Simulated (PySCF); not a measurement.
C₆H₉FSSi

```yaml
atoms:
  - { symbol: C, position_ang: [-3.1983, -0.8284, -0.0911] }
  - { symbol: C, position_ang: [-1.9224, -0.1562, -0.0462] }
  - { symbol: C, position_ang: [-0.8524, 0.3836, -0.0124] }
  - { symbol: C, position_ang: [0.4352, 1.0556, 0.0344] }
  - { symbol: F, position_ang: [0.2280, 2.4160, 0.2973] }
  - { symbol: C, position_ang: [1.3206, 0.4621, 1.1259] }
  - { symbol: Si, position_ang: [1.9320, -1.2055, 0.4567] }
  - { symbol: S, position_ang: [1.7086, -0.7363, -1.6272] }
  - { symbol: C, position_ang: [1.1443, 0.9688, -1.3183] }
  - { symbol: H, position_ang: [-3.9990, -0.1087, 0.0752] }
  - { symbol: H, position_ang: [-3.3365, -1.2951, -1.0657] }
  - { symbol: H, position_ang: [-3.2436, -1.5951, 0.6818] }
  - { symbol: H, position_ang: [0.7588, 0.3768, 2.0544] }
  - { symbol: H, position_ang: [2.1507, 1.1480, 1.3056] }
  - { symbol: H, position_ang: [1.0464, -2.3114, 0.7927] }
  - { symbol: H, position_ang: [3.3323, -1.4461, 0.7788] }
  - { symbol: H, position_ang: [0.4753, 1.2471, -2.1314] }
  - { symbol: H, position_ang: [2.0112, 1.6311, -1.3222] }
```

Geometry: GFN2-xTB.

Computed with PySCF, PBE0/pcSseg-1, SCF density, gas phase, non-relativistic.

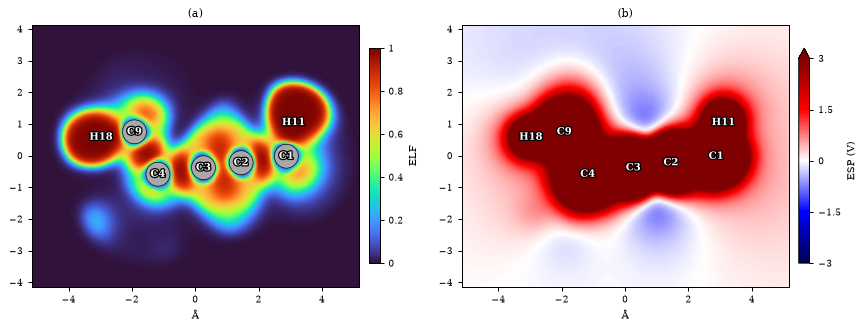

Figure 1. (a) electron localisation function; (b) molecular electrostatic potential on the plane of atoms C3, C4 and C9. Grey discs cover the atomic cores in the ELF map.

**What does the map show?**

The section cuts through C and H sites. C–C (1.20 Å): the ELF peaks at about 0.80 between the atoms; a multiple bond. C–H (1.09 Å): the ELF climbs to about 1 towards the hydrogen, as it does in any bond to H: an ordinary covalent bond to hydrogen. In this plane, outside the dense part of the molecule, the potential is most negative (−0.7 V) near C2.

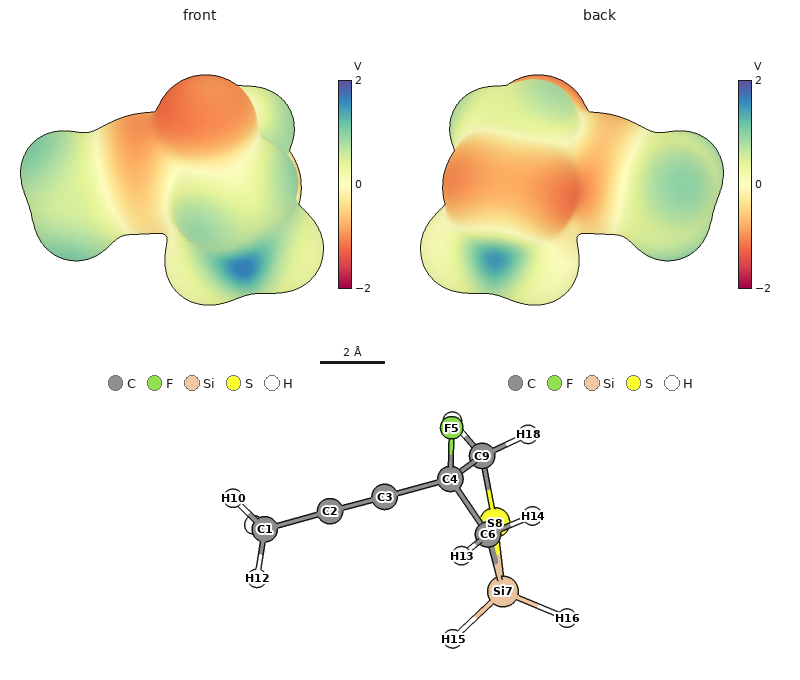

Figure 2. The molecular electrostatic potential painted on the density surface at 0.002 e/bohr³, seen from the front and from behind; red is negative and blue positive. The bare structure is drawn below in the same view.

**Describe the electrostatic potential map.**

The most negative region (about −1.2 V, or −28 kcal/mol for a unit charge) lies over F5 and S8, the most positive (about +1.5 V, or +35 kcal/mol for a unit charge) over Si7.

Timing: the PBE0/pcSseg-1 NMR shielding run behind this (18 atoms in its input) took 86 s of wall time on one thread of Arm Neoverse N1, with a peak memory of 0.95 GiB. The host was shared, so the time is rough.
